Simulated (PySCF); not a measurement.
# CH7NO2Si2: a changed input and its effect

System: CH7NO2Si2, SMILES O=CO[SiH2]N[SiH3].
Method of run 1: TDDFT PBE0/def2-SVPD, vertical, gas phase, core orbitals frozen in the response (PySCF 2.14.0).

The geometry comes from this level: PBE0-D3(BJ)/def2-SVP. Text and figures count atoms from 1; the logs count them from 0 in places.

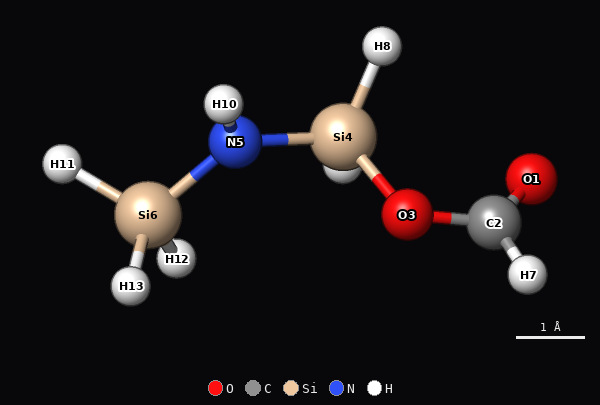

The structure as given in the input (ball-and-stick view, seen at a tilt; atoms are numbered from 1 in the order of the input). Bond lengths as drawn: C–H 1.11 Å, C–O 1.20 to 1.33 Å, H–N 1.02 Å, H–Si 1.48 to 1.50 Å, N–Si 1.72 to 1.75 Å and O–Si 1.73 Å.

**The input, run 1**
```
{"job": {"kind": "uv", "xc": "PBE0", "basis": "def2-SVPD", "ip": true}, "charge": 0, "multiplicity": 1}
O      3.310354    -0.179159    -0.361210
C      2.770135     0.488534     0.478285
O      1.460754     0.677003     0.557212
Si     0.446825    -0.088203    -0.617416
N     -1.179228     0.342385    -0.258994
Si    -2.279100    -0.423961     0.862740
H      3.308256     1.026491     1.287737
H      0.825393     0.450773    -1.947287
H      0.609932    -1.554372    -0.470742
H     -1.488311     1.232589    -0.642354
H     -3.616174    -0.632793     0.228242
H     -1.675698    -1.738813     1.224858
H     -2.487562     0.382488     2.104998
```

The first line tells a small driver script what to run in PySCF; the rest is the geometry in Å.

Command:
```bash
OMP_NUM_THREADS=1 python <driver script> task.json out
```

Hardware: 1 CPU thread, shared host.

**Output (run 1)**
```
coarse grid: 11912 points
cycle   1  E = -825.4499223722  dE =  6.162e-01  |g| = 9.198e-01  |ddm| = 4.744e+00
cycle   2  E = -825.1181719865  dE =  3.318e-01  |g| = 1.599e+00  |ddm| = 2.515e+00
cycle   3  E = -825.6039105766  dE = -4.857e-01  |g| = 2.414e-01  |ddm| = 1.728e+00
cycle   4  E = -825.6138352827  dE = -9.925e-03  |g| = 8.646e-02  |ddm| = 2.457e-01
cycle   5  E = -825.6152384787  dE = -1.403e-03  |g| = 1.137e-02  |ddm| = 8.932e-02
cycle   6  E = -825.6152672026  dE = -2.872e-05  |g| = 3.650e-03  |ddm| = 2.078e-02
cycle   7  E = -825.6152698106  dE = -2.608e-06  |g| = 1.419e-03  |ddm| = 4.868e-03
final grid: 106072 points
cycle   8  E = -825.7265555416  dE = -3.631e-07  |g| = 1.215e-02  |ddm| = 5.829e-02
cycle   9  E = -825.7265048497  dE =  5.069e-05  |g| = 2.024e-02  |ddm| = 2.877e-02
cycle  10  E = -825.7265831071  dE = -7.826e-05  |g| = 1.801e-03  |ddm| = 1.863e-02
cycle  11  E = -825.7265837201  dE = -6.130e-07  |g| = 1.930e-04  |ddm| = 1.498e-03
cycle  12  E = -825.7265837282  dE = -8.084e-09  |g| = 4.030e-05  |ddm| = 3.506e-04
cycle  13  E = -825.7265837285  dE = -3.815e-10  |g| = 1.321e-05  |ddm| = 8.747e-05
converged SCF energy = -825.7265837285

Static polarisability (au): isotropic 78.946, principal 66.817 73.550 96.471

Singlet excitations
state   eV       nm        f      main configurations
  1   5.7370    216.1   0.00122   H-1->L 0.57, H->L 0.41
  2   6.4959    190.9   0.00400   H->L+1 0.91
  3   6.9842    177.5   0.00142   H->L 0.56, H-1->L 0.39
  4   7.4591    166.2   0.03165   H->L+2 0.55, H-1->L+1 0.34
  5   7.5623    164.0   0.01047   H-1->L+1 0.54, H->L+2 0.34
  6   7.6282    162.5   0.04021   H->L+3 0.90
  7   7.8046    158.9   0.00372   H->L+4 0.79
  8   7.8252    158.4   0.06894   H-2->L 0.62, H-1->L+2 0.23
  9   7.9975    155.0   0.00185   H-2->L+1 0.86
 10   8.0574    153.9   0.03956   H->L+5 0.35, H-4->L 0.34, H-6->L 0.13

Triplet excitations (Tamm-Dancoff, eV): 5.1688 6.0280 6.1628 6.8921
Vertical ionisation energy (delta-SCF) = 9.7783 eV
```

The input of run 2 differs as follows (lines with − go, lines with + come):
```diff
-"basis": "def2-SVPD"
-"ip": true
+"basis": "6-31G*"
```

What does this change do to the results?

The total energy of run 2 is 186.4 kcal/mol lower, which measures the change of settings and not a stability. The HOMO goes from −8.00 to −7.73 eV. The LUMO goes from −0.27 to 0.30 eV. The lowest excitation goes from 5.74 to 5.83 eV. The strongest computed line goes from 7.83 to 8.37 eV (the strongest in each run, whichever transition that is). Diffuse functions give room to the loosely bound empty orbitals, which lowers the LUMO. The number of SCF iterations is the same. The basis functions go from 190 to 106.

**Output (run 2)**
```
coarse grid: 11912 points
cycle   1  E = -825.9156844306  dE =  6.663e-01  |g| = 9.469e-01  |ddm| = 3.302e+00
cycle   2  E = -825.5865917707  dE =  3.291e-01  |g| = 1.608e+00  |ddm| = 1.847e+00
cycle   3  E = -826.0784698393  dE = -4.919e-01  |g| = 2.565e-01  |ddm| = 1.287e+00
cycle   4  E = -826.0902252718  dE = -1.176e-02  |g| = 8.173e-02  |ddm| = 2.372e-01
cycle   5  E = -826.0914677491  dE = -1.242e-03  |g| = 1.234e-02  |ddm| = 6.256e-02
cycle   6  E = -826.0915030080  dE = -3.526e-05  |g| = 3.339e-03  |ddm| = 1.302e-02
cycle   7  E = -826.0915052599  dE = -2.252e-06  |g| = 1.192e-03  |ddm| = 3.266e-03
final grid: 106072 points
cycle   8  E = -826.0235683329  dE =  1.601e-06  |g| = 1.117e-02  |ddm| = 1.517e-02
cycle   9  E = -826.0235264355  dE =  4.190e-05  |g| = 1.841e-02  |ddm| = 1.923e-02
cycle  10  E = -826.0235922648  dE = -6.583e-05  |g| = 1.760e-03  |ddm| = 1.252e-02
cycle  11  E = -826.0235928616  dE = -5.968e-07  |g| = 1.577e-04  |ddm| = 1.311e-03
cycle  12  E = -826.0235928668  dE = -5.256e-09  |g| = 4.477e-05  |ddm| = 1.782e-04
cycle  13  E = -826.0235928673  dE = -4.759e-10  |g| = 1.403e-05  |ddm| = 5.357e-05
converged SCF energy = -826.0235928673

Static polarisability (au): isotropic 62.721, principal 50.793 58.595 78.773

Singlet excitations
state   eV       nm        f      main configurations
  1   5.8323    212.6   0.00085   H->L 0.53, H-1->L 0.45
  2   6.7315    184.2   0.01104   H->L+1 0.85, H-1->L+1 0.13
  3   7.3194    169.4   0.00151   H-1->L 0.51, H->L 0.45
  4   7.7321    160.3   0.00517   H-1->L+1 0.81, H->L+1 0.12
  5   7.9447    156.1   0.06087   H->L+2 0.85, H-2->L 0.09
  6   8.1315    152.5   0.09352   H-2->L 0.45, H-1->L+2 0.29, H->L+3 0.14
  7   8.2993    149.4   0.00234   H-4->L 0.70, H-6->L 0.10
  8   8.3410    148.6   0.00240   H-2->L+1 0.91
  9   8.3708    148.1   0.11142   H->L+3 0.64, H-1->L+3 0.11, H-2->L 0.11
 10   8.6380    143.5   0.02851   H-1->L+2 0.38, H->L+4 0.29, H->L+5 0.12

Triplet excitations (Tamm-Dancoff, eV): 5.2499 6.0524 6.3150 7.2361
```

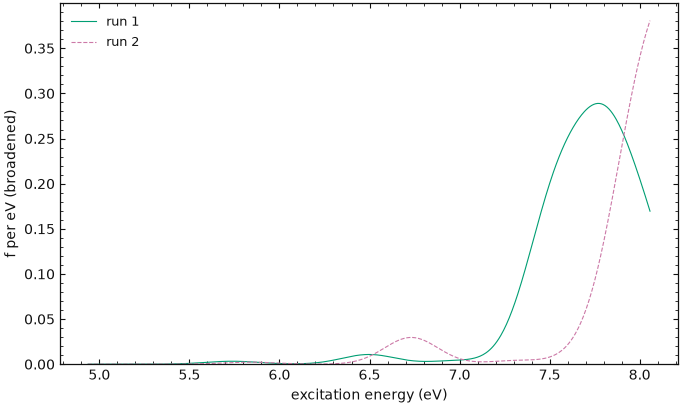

Absorption of the two runs from their computed states, each broadened by a Gaussian of 0.35 eV full width; the range ends where the shorter list of states ends.

**The two runs side by side**

| quantity | run 1 | run 2 |
| --- | --- | --- |
| outcome | converged | converged |
| total energy (hartree) | −825.726584 | −826.023593 |
| HOMO (eV) | −8.00 | −7.73 |
| LUMO (eV) | −0.27 | 0.30 |
| dipole moment (D) | 2.54 | 2.51 |
| lowest excitation (eV) | 5.74 | 5.83 |
| SCF iterations | 13 | 13 |
| strongest computed line (eV) | 7.83 | 8.37 |
| basis functions | 190 | 106 |
| wall time (shared host) | 2.3 min | 19 s |

Hardware used for the timed runs behind this: one thread of Arm Neoverse N1. The machines were shared with other jobs.
